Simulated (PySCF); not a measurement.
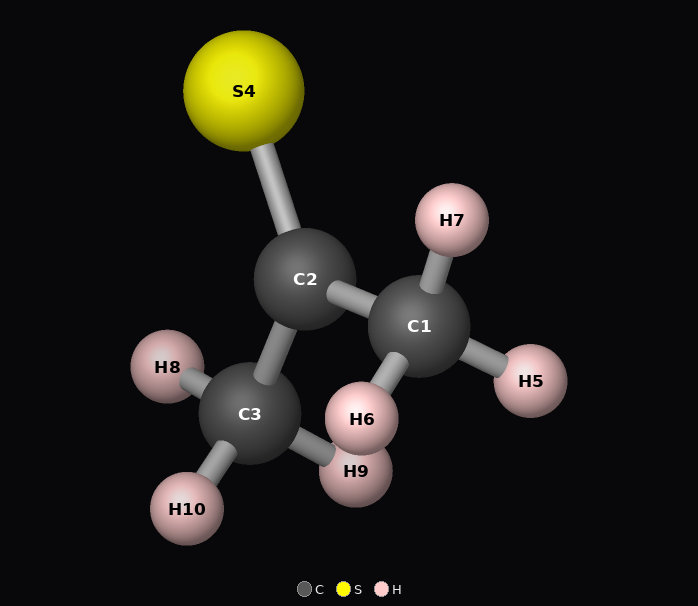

The computed structure is the end point of a GFN2-xTB optimisation. No frequency run is at hand to confirm it as a minimum. Method: delta-SCF UKS SCAN, pcX-2 on the ionised atom, pcseg-1 elsewhere, spin-free X2C (PySCF 2.14.0).

Give the core-electron binding energies (to vacuum; p and d levels without spin–orbit splitting) of C1 1s, C2 1s, S4 1s, S4 2p.

```tsv
atom	level	binding energy (eV)
C1	1s	291.1
C2	1s	292.1
S4	1s	2476.2
S4	2p	168.9
```

Cost: the PySCF run behind this (10 atoms in its input) took 19 s on one thread (processor not recorded).
